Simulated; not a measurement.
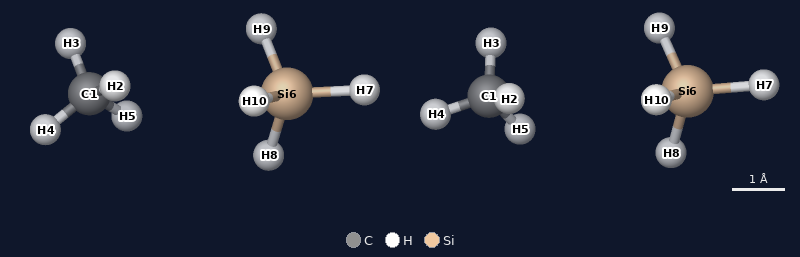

Two geometries of CH8Si, drawn at one scale. One is the start of a relaxation, the other its converged end. The picture is a ball-and-stick view, seen face on.

Method: RKS PBE0-D4/def2-TZVP. Settings: force threshold 0.005 eV/Å; at most 200 steps.

**Which one is relaxed?**

The right one is the relaxed one. H3 moves most after the best rigid fit: 0.40 Å. By element the largest moves are H 0.40 Å, Si 0.05 Å, C 0.05 Å. Near-neighbour distances that change, for instance: Si6–H7 1.504 → 1.485 Å, Si6–H10 1.503 → 1.485 Å, C1–H2 1.106 → 1.090 Å. Over 14 accepted moves (18 points after the start) the energy falls by 0.033 eV. Largest force component: 0.49 eV/Å at the start, 0.0019 eV/Å at the end. The line search rejected the trial steps at points 4, 6, 7, 10 of the run, counted from 0. The forces were under the threshold at step 2 (counted from 0), but the run went on from there.

Limits of the set-up: the start holds two separate molecules, 2.8 Å apart at their closest, whose relative position is a soft coordinate.

The PBE0-D4/def2-TZVP relaxation behind this (10 atoms in its input) needed 24 s (wall time) on 2 threads (processor not recorded). The program was a development build.
